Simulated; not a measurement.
## Geometry relaxation, with input and output: Au2SiO3 (part 1 of 2)

- system: Au2SiO3 (Immm, 6 atoms in the cell)
- method: DFT, r2SCAN+rVV10, plane waves, PAW, no spin polarisation

The structure was built on a prototype by a generator; it need not be a known phase. The geometry comes from this level: PBEsol.

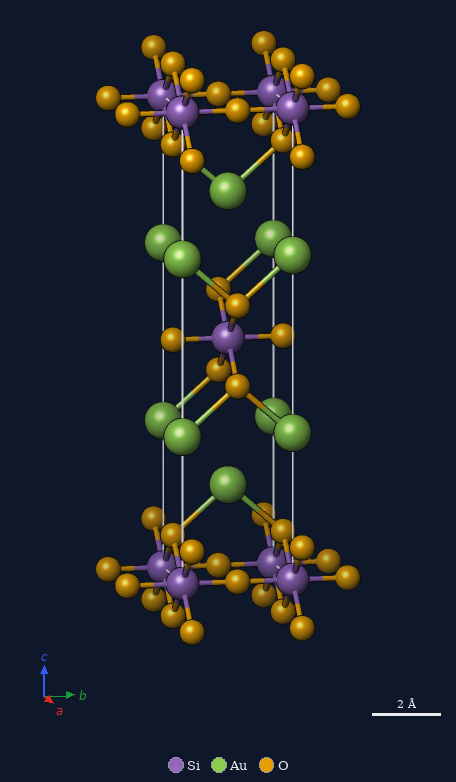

Fig. 1: The input geometry (ball-and-stick view of the cell 2 times as large as that of the calculation, set on its symmetry axes, seen slightly off an axis; bonded neighbours outside the cell are drawn too). Near neighbours in the crystal (not all of them lie inside the picture): Si has 6 O at 1.67 to 1.85 Å; Au has 2 O at 2.22 Å; O has 2 Si at 1.67 Å; O has 2 Au at 2.22 Å and 2 Si at 1.85 Å.

Input file
```yaml
crystal:
  lattice:
    - [-1.3992405124, 1.6721490098, 7.1197688969]
    - [1.3992405124, -1.6721490098, 7.1197688969]
    - [1.3992405124, 1.6721490098, -7.1197688969]
  atoms:
    - { symbol: Si, position: [0.0, 0.0, 0.0] }
    - { symbol: Au, position: [0.6885158025, 0.6885158025, 0.0] }
    - { symbol: Au, position: [0.3114841975, 0.3114841975, 0.0] }
    - { symbol: O, position: [0.5, 0.0, 0.5] }
    - { symbol: O, position: [0.085500516, 0.585500516, 0.5] }
    - { symbol: O, position: [0.914499484, 0.414499484, 0.5] }
kpoints:
  mp_grid: { grid: [10, 10, 10] }
hamiltonian:
  xc: r2scan
  dispersion: rvv10
scf:
  occupations: { method: fermi_dirac, width: 0.03 }
relax:
  f_tol: 0.01
  cell: {}
  max_steps: 120
output:
  write_density: true
  write_potential: true
  elf: true
  volumetric_format: npy
```

Run as:
```bash
dft run input.yaml --threads 2 --pin off --max-ram 2211MiB --backend cpu --events-out ev --progress --plain --runs-dir out
```

Output
```
basis.fft_grid_basis auto: the FFT boxes are laid along the combinations [[1, -1, 0], [0, 1, 0], [0, 1, 1]] of the cell's own vectors, 4.361, 7.446 and 2.798 Å long. The dense box has 36×64×24 points. Along the cell's own vectors, as sized, it would have 64×64×64, 4.74 times as many. Of the 8 symmetry operations that the crystal satisfies within crystal.symmetry.tolerance (time reversal apart; of a slab, those that keep its plane) the dense box along the cell's own vectors carries 8, and the one as laid loses 6 of those. basis.fft_grid_basis: typed keeps the cell's own vectors: state it where this run's energies or levels are differenced outside the engine with another run's, or held beside a run that keeps those vectors. Those combinations have planes normal to reciprocal vector 3, as the cell's own vectors have. Each planar average written beside output.write_density, output.write_potential has a row for each plane of the box: 24. The volumetric files lie along those combinations, not along the cell's own vectors: a cube or XSF file states them, and fields.json those of NumPy files.
Engine: dft, aarch64-unknown-linux-gnu
Pseudopotentials: kind: paw
Pseudopotential: Si, paw, valence charge 4, recommended cutoff 500 eV (meta_gga), Si.paw
Pseudopotential: Au, paw, valence charge 19, recommended cutoff 500 eV (meta_gga), Au.paw
Pseudopotential: O, paw, valence charge 6, recommended cutoff 500 eV (meta_gga), O.paw
Functional definition: r2SCAN+rVV10
  parameter k0 = 0.174
  parameter k1 = 0.065
  parameter a1 = 4.9479
  exchange = r2scan_x(k0 = k0, k1 = k1, a1 = a1)
  correlation = r2scan_c + rvv10(11.95, 0.0093)
Crystal: 6 atoms, lattice volume = 66.634 Å³
Basis set: ecut = 500 eV, 1671 PW (Γ), FFT grids on a1−a2, a2, a2+a3, exchange–correlation on 144×256×96 points (64 copies of the dense FFT grid, shifted against one another)
Bands: 36, of which v1, the nominal top of the filled ones, is band 30 counted from 1 (29 counted from 0)
Symmetry: 8 space group operations
Space group: Immm (ITA 71), of the structure as read, at distance tolerance 4.1e-5 Å
k-points: 171 of 1000
Non-local potential: Si, projectors of the file, l = 0: 2, l = 1: 2, l = 2: 2
Non-local potential: Au, projectors of the file, l = 0: 3, l = 1: 2, l = 2: 2, l = 3: 1
Non-local potential: O, projectors of the file, l = 0: 2, l = 1: 2, l = 2: 1
PAW form: soft (Blöchl's): semilocal exchange-correlation on the pseudo side does not see the compensation charge
rVV10 density: all electrons in the spheres
PAW frozen core: Si, regenerated for the run's functional (the file was generated under x = pbe(κ = 0.804, μ = 0.2195149727645171), c = pbe(β = 0.06672455060314922))
PAW frozen core: Au, regenerated for the run's functional (the file was generated under x = pbe(κ = 0.804, μ = 0.2195149727645171), c = pbe(β = 0.06672455060314922))
PAW frozen core: O, regenerated for the run's functional (the file was generated under x = pbe(κ = 0.804, μ = 0.2195149727645171), c = pbe(β = 0.06672455060314922))
PAW one-centre angular grid: Si, 302 points (default); XC on 160 Gauss nodes
PAW one-centre angular grid: Au, 590 points (default); XC on 160 Gauss nodes
PAW one-centre angular grid: O, 302 points (default); XC on 160 Gauss nodes
Initial density: superposition of atomic densities (neutral atoms: chi_scale 0, normalization atom), corrected by the library's trained network
Initial wavefunctions: pseudopotential atomic-orbital guess
Functional: x = r2scan, c = r2scan + rvv10(b = 11.95, C = 0.0093); τ floored in thin density (d = 2e-4 eV/Å³)
SCF iter   1: F=—  HF=-28663.913552 eV  |F-HF|=—  |Δ(HF+E_count)|=         —  Δρ=1.42e-2  dr2=7.63e-2  dr2_τ=2.87e-1  ethr=1.77e-3  ⟨swp⟩=6.7  Hψ=26607  notcnv=0  defer=4
preconditioner: auto → Kerker (q_TF=auto, 2.681 Å⁻¹)  [metal: Δε(μ)=0.033 eV  Ē_g=13.275 eV  σ=0.030 eV  W_gap=0.25  n_scr=22 (ndim 8)  ℏωp=30.2 eV  f_vac=0.000  D(μ)=0.94/eV (n_scr^D=2)]
SCF iter   2: F=—  HF=-28664.082310 eV  |F-HF|=—  |Δ(HF+E_count)|=   1.69e-1  Δρ=8.40e-3  dr2=3.02e-2  dr2_τ=2.19e-3  ethr=1.27e-4  ⟨swp⟩=2.5  Hψ=12179  notcnv=0  defer=227
SCF iter   3: F=—  HF=-28664.082226 eV  |F-HF|=—  |Δ(HF+E_count)|=   8.31e-5  Δρ=2.94e-3  dr2=4.01e-3  dr2_τ=8.59e-4  ethr=5.03e-5  ⟨swp⟩=2.0  Hψ=9994  notcnv=0  defer=227
SCF iter   4: F=—  HF=-28664.081615 eV  |F-HF|=—  |Δ(HF+E_count)|=   6.11e-4  Δρ=7.54e-4  dr2=7.35e-4  dr2_τ=6.61e-5  ethr=6.68e-6  ⟨swp⟩=2.0  Hψ=10199  notcnv=0  defer=227
SCF iter   5: F=—  HF=-28664.081599 eV  |F-HF|=—  |Δ(HF+E_count)|=   1.66e-5  Δρ=3.26e-4  dr2=2.46e-4  dr2_τ=4.02e-6  ethr=1.23e-6  ⟨swp⟩=1.0  Hψ=5929  notcnv=0  defer=227
SCF iter   6: F=—  HF=-28664.081587 eV  |F-HF|=—  |Δ(HF+E_count)|=   1.12e-5  Δρ=1.93e-4  dr2=5.62e-5  dr2_τ=2.74e-6  ethr=4.09e-7  ⟨swp⟩=2.3  Hψ=9278  notcnv=0  defer=227
SCF iter   7: F=—  HF=-28664.081586 eV  |F-HF|=—  |Δ(HF+E_count)|=   1.70e-6  Δρ=9.22e-5  dr2=1.38e-5  dr2_τ=7.20e-7  ethr=9.36e-8  ⟨swp⟩=2.0  Hψ=9330  notcnv=0  defer=227
SCF iter   8: F=—  HF=-28664.081584 eV  |F-HF|=—  |Δ(HF+E_count)|=   1.94e-6  Δρ=3.10e-5  dr2=5.49e-7  dr2_τ=5.15e-8  ethr=2.30e-8  ⟨swp⟩=2.1  Hψ=7499  notcnv=0  defer=227
SCF iter   9: F=—  HF=-28664.081584 eV  |F-HF|=—  |Δ(HF+E_count)|=   5.23e-8  Δρ=8.49e-6  dr2=1.04e-7  dr2_τ=4.71e-9  ethr=9.15e-10  ⟨swp⟩=2.0  Hψ=9390  notcnv=0  defer=227
SCF iter  10: F=-28664.081584 eV  HF=-28664.081584 eV  |F-HF|=1.18e-9  |Δ(HF+E_count)|=   9.19e-9  Δρ=1.61e-6  dr2=2.79e-9  dr2_τ=9.85e-11  ethr=1.67e-10  ⟨swp⟩=7.8  Hψ=34775  notcnv=0
SCF 1 converged in 10 iterations: F = -28664.081584 eV  dr2 = 2.79e-9
  greatest PAW one-centre occupation: 1.003 electrons in one spin orbital (limit 2), on the Au atom at site 2 (counted from 0), in its partial waves of l = 0
relax step   1: F+E_penalty+E_count = -28664.08158358 eV  Δ(F+E_penalty+E_count) = +0.000e0 eV  max|allowed force component| = 1.682e-1 eV/Å  Δτ_max = 0.0000 Å  P = -0.628 GPa  Ω = 66.634 Å³  (10 SCF iters, dr2 threshold 1.00e-7 eV, accepted)
Crystal: 6 atoms, lattice volume = 66.762 Å³
rVV10 density: all electrons in the spheres
Initial density: handed on by an earlier stage of this run
Initial wavefunctions: those handed on with the density
iter 1 solved again at ethr=1.80e-6 eV; its pass at ethr=3.10e-3 eV (dr2=1.08e-3 eV) is discarded
SCF iter   1: F=—  HF=-28664.067934 eV  |F-HF|=—  |Δ(HF+E_count)|=         —  Δρ=1.71e-3  dr2=1.18e-3  dr2_τ=3.59e-2  ethr=1.80e-6  ⟨swp⟩=2.3  Hψ=28228  notcnv=0
preconditioner: auto → Kerker (q_TF=auto, 2.680 Å⁻¹)  [metal: Δε(μ)=0.017 eV  Ē_g=13.216 eV  σ=0.030 eV  W_gap=0.14  n_scr=22 (ndim 8)  ℏωp=30.1 eV  f_vac=0.000  D(μ)=1.16/eV (n_scr^D=4)]
SCF iter   2: F=—  HF=-28664.082293 eV  |F-HF|=—  |Δ(HF+E_count)|=   1.44e-2  Δρ=8.57e-4  dr2=1.90e-4  dr2_τ=6.13e-5  ethr=1.80e-6  ⟨swp⟩=2.0  Hψ=12206  notcnv=0
SCF iter   3: F=—  HF=-28664.082338 eV  |F-HF|=—  |Δ(HF+E_count)|=   4.57e-5  Δρ=4.72e-4  dr2=8.15e-5  dr2_τ=7.78e-6  ethr=3.17e-7  ⟨swp⟩=1.0  Hψ=6156  notcnv=0
SCF iter   4: F=—  HF=-28664.082357 eV  |F-HF|=—  |Δ(HF+E_count)|=   1.90e-5  Δρ=9.97e-5  dr2=7.87e-6  dr2_τ=1.07e-6  ethr=1.36e-7  ⟨swp⟩=2.6  Hψ=10859  notcnv=0
SCF iter   5: F=—  HF=-28664.082357 eV  |F-HF|=—  |Δ(HF+E_count)|=   1.73e-7  Δρ=3.92e-5  dr2=2.53e-6  dr2_τ=1.02e-7  ethr=1.31e-8  ⟨swp⟩=2.0  Hψ=9576  notcnv=0
SCF iter   6: F=-28664.082357 eV  HF=-28664.082357 eV  |F-HF|=2.90e-7  |Δ(HF+E_count)|=   1.19e-7  Δρ=1.51e-5  dr2=4.13e-7  dr2_τ=1.22e-8  ethr=1.00e-9  ⟨swp⟩=6.3  Hψ=40900  notcnv=0
SCF 2 converged in 6 iterations: F = -28664.082357 eV  dr2 = 4.13e-7
relax step   2: F+E_penalty+E_count = -28664.08235662 eV  Δ(F+E_penalty+E_count) = -7.730e-4 eV  max|allowed force component| = 9.281e-2 eV/Å  Δτ_max = 0.0096 Å  P = -0.778 GPa  Ω = 66.762 Å³  energy of the carried Pulay correction = -8.546e-5 eV  (6 SCF iters, dr2 threshold 6.00e-7 eV, accepted)
Crystal: 6 atoms, lattice volume = 66.545 Å³
rVV10 density: all electrons in the spheres
iter 1 solved again at ethr=7.66e-7 eV; its pass at ethr=3.10e-3 eV (dr2=4.60e-4 eV) is discarded
SCF iter   1: F=—  HF=-28664.080389 eV  |F-HF|=—  |Δ(HF+E_count)|=         —  Δρ=8.98e-4  dr2=5.09e-4  dr2_τ=6.21e-3  ethr=7.66e-7  ⟨swp⟩=2.1  Hψ=27818  notcnv=0
preconditioner: auto → Kerker (q_TF=auto, 2.682 Å⁻¹)  [metal: Δε(μ)=0.016 eV  Ē_g=13.255 eV  σ=0.030 eV  W_gap=0.13  n_scr=22 (ndim 8)  ℏωp=30.2 eV  f_vac=0.000  D(μ)=1.15/eV (n_scr^D=4)]
SCF iter   2: F=—  HF=-28664.083489 eV  |F-HF|=—  |Δ(HF+E_count)|=   3.10e-3  Δρ=3.43e-4  dr2=3.27e-5  dr2_τ=1.83e-5  ethr=7.66e-7  ⟨swp⟩=2.1  Hψ=10699  notcnv=0
SCF iter   3: F=—  HF=-28664.083503 eV  |F-HF|=—  |Δ(HF+E_count)|=   1.40e-5  Δρ=1.84e-4  dr2=1.08e-5  dr2_τ=1.14e-6  ethr=5.45e-8  ⟨swp⟩=2.0  Hψ=11279  notcnv=0
SCF iter   4: F=—  HF=-28664.083507 eV  |F-HF|=—  |Δ(HF+E_count)|=   3.72e-6  Δρ=3.10e-5  dr2=7.62e-7  dr2_τ=5.31e-8  ethr=1.79e-8  ⟨swp⟩=2.1  Hψ=9273  notcnv=0
SCF iter   5: F=-28664.083507 eV  HF=-28664.083507 eV  |F-HF|=8.29e-8  |Δ(HF+E_count)|=   8.60e-9  Δρ=1.33e-5  dr2=1.62e-7  dr2_τ=1.14e-8  ethr=1.00e-9  ⟨swp⟩=8.3  Hψ=39246  notcnv=0
SCF 3 converged in 5 iterations: F = -28664.083507 eV  dr2 = 1.62e-7
relax step   3: F+E_penalty+E_count = -28664.08350684 eV  Δ(F+E_penalty+E_count) = -1.150e-3 eV  max|allowed force component| = 2.804e-2 eV/Å  Δτ_max = 0.0039 Å  P = -0.057 GPa  Ω = 66.545 Å³  energy of the carried Pulay correction = +5.919e-5 eV  (5 SCF iters, dr2 threshold 6.00e-7 eV, accepted)
Crystal: 6 atoms, lattice volume = 66.561 Å³
rVV10 density: all electrons in the spheres
iter 1 solved again at ethr=1.12e-7 eV; its pass at ethr=3.10e-3 eV (dr2=6.74e-5 eV) is discarded
SCF iter   1: F=—  HF=-28664.083377 eV  |F-HF|=—  |Δ(HF+E_count)|=         —  Δρ=3.33e-4  dr2=6.19e-5  dr2_τ=5.44e-4  ethr=1.12e-7  ⟨swp⟩=2.3  Hψ=28887  notcnv=0
preconditioner: auto → Kerker (q_TF=auto, 2.682 Å⁻¹)  [metal: Δε(μ)=0.001 eV  Ē_g=13.249 eV  σ=0.030 eV  W_gap=0.01  n_scr=22 (ndim 8)  ℏωp=30.2 eV  f_vac=0.000  D(μ)=1.19/eV (n_scr^D=4)]
SCF iter   2: F=—  HF=-28664.083539 eV  |F-HF|=—  |Δ(HF+E_count)|=   1.62e-4  Δρ=1.54e-4  dr2=8.53e-6  dr2_τ=1.83e-6  ethr=1.03e-7  ⟨swp⟩=2.0  Hψ=9913  notcnv=0
SCF iter   3: F=—  HF=-28664.083539 eV  |F-HF|=—  |Δ(HF+E_count)|=   4.52e-7  Δρ=6.90e-5  dr2=2.29e-6  dr2_τ=2.27e-7  ethr=1.42e-8  ⟨swp⟩=2.1  Hψ=8620  notcnv=0
SCF iter   4: F=—  HF=-28664.083539 eV  |F-HF|=—  |Δ(HF+E_count)|=   1.54e-7  Δρ=1.76e-5  dr2=2.87e-7  dr2_τ=3.25e-8  ethr=3.82e-9  ⟨swp⟩=2.0  Hψ=9928  notcnv=0
SCF iter   5: F=-28664.083539 eV  HF=-28664.083539 eV  |F-HF|=1.11e-8  |Δ(HF+E_count)|=   2.16e-8  Δρ=8.25e-6  dr2=4.63e-8  dr2_τ=2.35e-9  ethr=1.63e-10  ⟨swp⟩=8.0  Hψ=37573  notcnv=0
SCF 4 converged in 5 iterations: F = -28664.083539 eV  dr2 = 4.63e-8
relax step   4: F+E_penalty+E_count = -28664.08353873 eV  Δ(F+E_penalty+E_count) = -3.189e-5 eV  max|allowed force component| = 1.203e-2 eV/Å  Δτ_max = 0.0018 Å  P = -0.063 GPa  Ω = 66.561 Å³  energy of the carried Pulay correction = +4.859e-5 eV  (5 SCF iters, dr2 threshold 9.78e-8 eV, accepted)
Crystal: 6 atoms, lattice volume = 66.530 Å³
Basis set: ecut = 500 eV, 1667 PW (Γ), FFT grids on a1−a2, a2, a2+a3, exchange–correlation on 144×256×96 points (64 copies of the dense FFT grid, shifted against one another)
rVV10 density: all electrons in the spheres
iter 1 solved again at ethr=1.59e-8 eV; its pass at ethr=3.10e-3 eV (dr2=9.56e-6 eV) is discarded
SCF iter   1: F=—  HF=-28664.083518 eV  |F-HF|=—  |Δ(HF+E_count)|=         —  Δρ=1.37e-4  dr2=1.07e-5  dr2_τ=1.33e-4  ethr=1.59e-8  ⟨swp⟩=2.3  Hψ=29041  notcnv=0
preconditioner: auto → Kerker (q_TF=auto, 2.682 Å⁻¹)  [metal: Δε(μ)=0.007 eV  Ē_g=13.255 eV  σ=0.030 eV  W_gap=0.05  n_scr=22 (ndim 8)  ℏωp=30.2 eV  f_vac=0.000  D(μ)=1.17/eV (n_scr^D=4)]
SCF iter   2: F=—  HF=-28664.083580 eV  |F-HF|=—  |Δ(HF+E_count)|=   6.25e-5  Δρ=7.18e-5  dr2=2.46e-6  dr2_τ=2.57e-7  ethr=1.59e-8  ⟨swp⟩=2.0  Hψ=10733  notcnv=0
SCF iter   3: F=—  HF=-28664.083580 eV  |F-HF|=—  |Δ(HF+E_count)|=   6.07e-8  Δρ=2.78e-5  dr2=5.39e-7  dr2_τ=8.14e-8  ethr=4.09e-9  ⟨swp⟩=2.3  Hψ=9238  notcnv=0
SCF iter   4: F=—  HF=-28664.083580 eV  |F-HF|=—  |Δ(HF+E_count)|=   7.80e-9  Δρ=1.10e-5  dr2=1.65e-7  dr2_τ=1.12e-8  ethr=8.99e-10  ⟨swp⟩=2.4  Hψ=9325  notcnv=0
SCF iter   5: F=—  HF=-28664.083580 eV  |F-HF|=—  |Δ(HF+E_count)|=   5.30e-9  Δρ=4.40e-6  dr2=3.35e-8  dr2_τ=8.78e-10  ethr=2.75e-10  ⟨swp⟩=1.9  Hψ=9584  notcnv=0
SCF iter   6: F=-28664.083580 eV  HF=-28664.083580 eV  |F-HF|=2.80e-9  |Δ(HF+E_count)|=   2.95e-9  Δρ=1.81e-6  dr2=4.36e-9  dr2_τ=1.99e-10  ethr=4.38e-11  ⟨swp⟩=7.3  Hψ=34371  notcnv=0
SCF 5 converged in 6 iterations: F = -28664.083580 eV  dr2 = 4.36e-9
relax step   5: F+E_penalty+E_count = -28664.08358005 eV  Δ(F+E_penalty+E_count) = -4.132e-5 eV  max|allowed force component| = 4.878e-4 eV/Å  Δτ_max = 0.0007 Å  P = +0.002 GPa  Ω = 66.530 Å³  energy of the carried Pulay correction = +6.880e-5 eV  (6 SCF iters, dr2 threshold 2.63e-8 eV, accepted)
rVV10 density: all electrons in the spheres
Initial wavefunctions: pseudopotential atomic-orbital guess (no wavefunctions were taken with the density)
iter 1 solved again at ethr=9.20e-8 eV; its pass at ethr=3.10e-3 eV (dr2=5.52e-5 eV) is discarded
SCF iter   1: F=—  HF=-28664.083508 eV  |F-HF|=—  |Δ(HF+E_count)|=         —  Δρ=1.39e-5  dr2=8.82e-9  dr2_τ=1.29e-8  ethr=9.20e-8  ⟨swp⟩=3.0  Hψ=43500  notcnv=0
eigensolver tolerance schedule: the retry pair's looser diagonalisation over-reported the residual by 6254.80 of it (diagonalisation noise at 0.23 of the residual, at the tolerance the schedule requests for it); recorded, not acted on — ethr = c·dr2/N_el stays at c = 1.0e-1
preconditioner: auto → Kerker (q_TF=auto, 2.682 Å⁻¹)  [metal: Δε(μ)=0.006 eV  Ē_g=13.254 eV  σ=0.030 eV  W_gap=0.05  n_scr=22 (ndim 8)  ℏωp=30.2 eV  f_vac=0.000  D(μ)=1.18/eV (n_scr^D=4)]
SCF iter   2: F=—  HF=-28664.083510 eV  |F-HF|=—  |Δ(HF+E_count)|=   2.01e-6  Δρ=7.17e-6  dr2=3.97e-9  dr2_τ=2.34e-8  ethr=1.47e-11  ⟨swp⟩=2.6  Hψ=11744  notcnv=0
SCF iter   3: F=—  HF=-28664.083510 eV  |F-HF|=—  |Δ(HF+E_count)|=   7.24e-8  Δρ=6.88e-7  dr2=6.69e-10  dr2_τ=8.22e-11  ethr=6.62e-12  ⟨swp⟩=2.0  Hψ=9856  notcnv=0
SCF iter   4: F=—  HF=-28664.083510 eV  |F-HF|=—  |Δ(HF+E_count)|=  2.40e-10  Δρ=5.11e-7  dr2=2.28e-10  dr2_τ=9.39e-11  ethr=1.11e-12  ⟨swp⟩=2.0  Hψ=9492  notcnv=0
SCF iter   5: F=-28664.083510 eV  HF=-28664.083510 eV  |F-HF|=7.28e-12  |Δ(HF+E_count)|=  2.26e-10  Δρ=1.29e-7  dr2=2.16e-11  dr2_τ=2.43e-12  ethr=1.00e-12  ⟨swp⟩=5.1  Hψ=29304  notcnv=0
SCF 6 converged in 5 iterations: F = -28664.083510 eV  dr2 = 2.16e-11
relax step   6: F+E_penalty+E_count = -28664.08351027 eV  Δ(F+E_penalty+E_count) = +6.978e-5 eV  max|allowed force component| = 4.970e-4 eV/Å  Δτ_max = 0.0000 Å  P = +0.003 GPa  Ω = 66.530 Å³  stress off target by 9.98e-3 GPa  SCF on the basis re-selected at this cell (its energy is not comparable with the rows above)  (5 SCF iters)
```

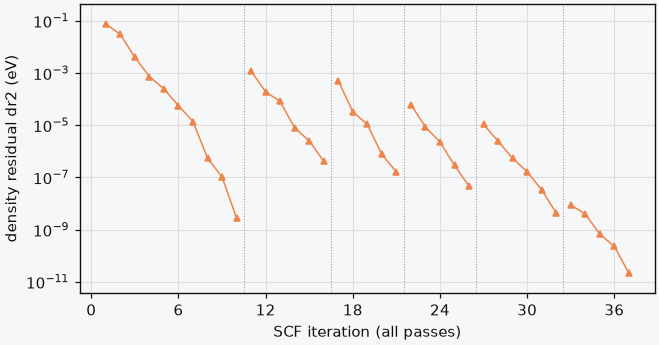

Fig. 2: Convergence of the self-consistent field: density residual dr2 against the SCF iteration. The dotted lines part the SCF passes of the relaxation: geometry steps, rejected trials and re-solves on a re-selected basis. The 6 passes take 5 to 10 iterations each, 37 in all.

The r2SCAN+rVV10 relaxation behind this (6 atoms in its input) needed 5.3 min of wall time on 2 threads of Arm Neoverse N1, with a peak memory of 0.93 GiB. The host was shared with other jobs. The program was a development build.
